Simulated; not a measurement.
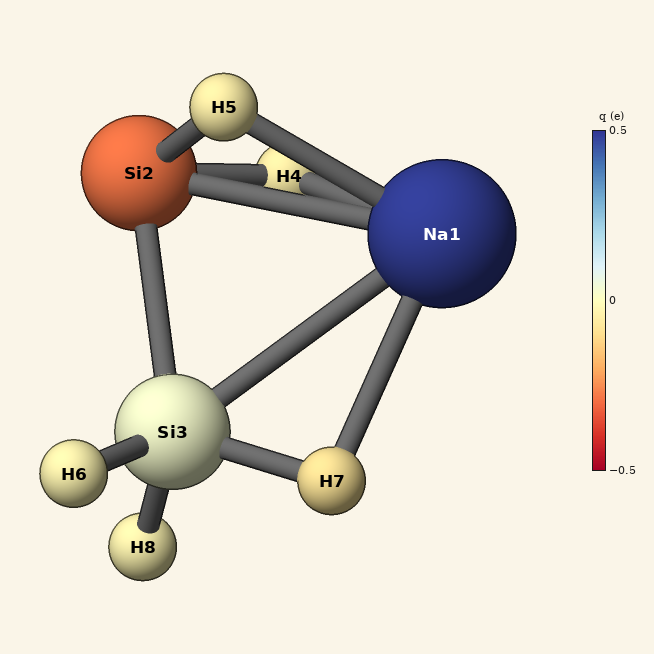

Atoms are coloured by their Mulliken charges. Computed geometry: PBE0-D4/def2-TZVP optimisation. No frequency run is at hand to confirm it as a minimum. Properties computed with RKS PBE0-D4/def2-TZVP.

Give the Mulliken charges atom by atom.

```json
{"atom": "Na1", "value (e)": "0.48"}
{"atom": "Si2", "value (e)": "−0.28"}
{"atom": "Si3", "value (e)": "0.02"}
{"atom": "H4", "value (e)": "−0.04"}
{"atom": "H5", "value (e)": "−0.04"}
{"atom": "H6", "value (e)": "−0.03"}
{"atom": "H7", "value (e)": "−0.08"}
{"atom": "H8", "value (e)": "−0.03"}
```

Mulliken values depend strongly on the basis set and can even reverse the polarity of a bond.

The PBE0-D4/def2-TZVP run behind this (8 atoms in its input) took 21 s of wall time on 2 threads of Arm Neoverse V1. The host was shared, so the time is rough. The program was a development build.
